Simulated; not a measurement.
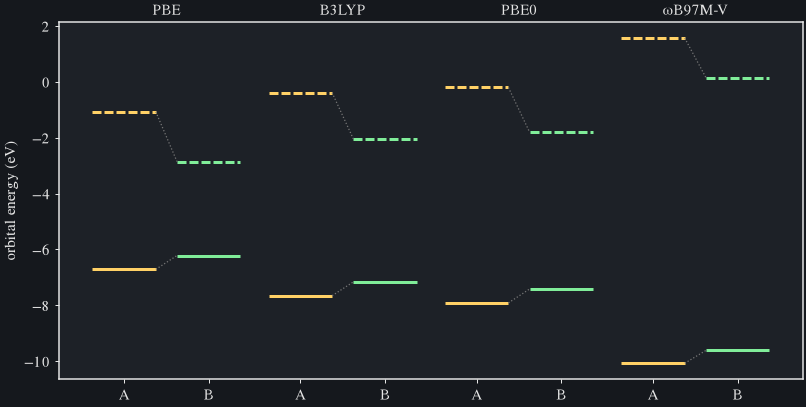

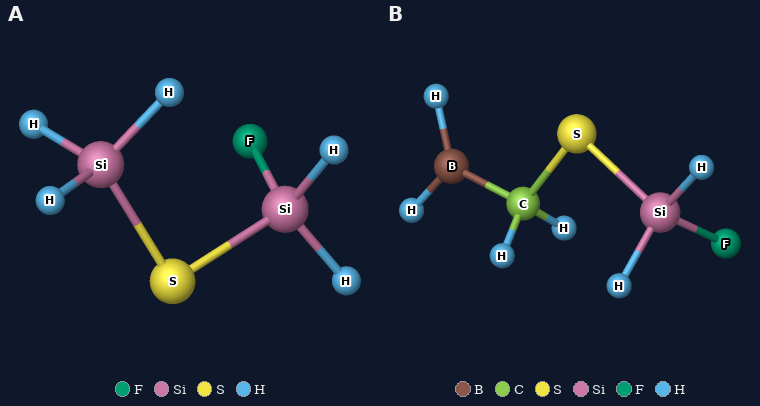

One change: A, Si₂H₅SF (SMILES F[SiH2]S[SiH3]), becomes B, CH₆BFSSi (SMILES BCS[SiH2]F). SiH₃ on S is replaced by CH₄B (bound through C). HOMO (solid) and LUMO (dashed) computed in def2-TZVPP at PBE0-D4/def2-TZVP geometries, both minima by their frequencies, gas phase. Empty levels above zero depend strongly on the basis.

What does the change do to HOMO and LUMO?

Answer. PBE: the HOMO rises by 0.49 eV, the LUMO falls by 1.78 eV, and the separation goes from 5.64 to 3.36 eV. B3LYP: the HOMO rises by 0.49 eV, the LUMO falls by 1.65 eV, and the separation goes from 7.27 to 5.12 eV. PBE0: the HOMO rises by 0.50 eV, the LUMO falls by 1.60 eV, and the separation goes from 7.71 to 5.62 eV. ωB97M-V: the HOMO rises by 0.46 eV, the LUMO falls by 1.41 eV, and the separation goes from 11.64 to 9.77 eV.

Do the functionals agree on the effect?

Answer. They agree on the direction for both levels; the HOMO shift lies between 0.46 and 0.50 eV and the LUMO shift between −1.78 and −1.41 eV, while the separations themselves differ by up to 6.4 eV between functionals.

Caveats: one conformer of each flexible molecule.
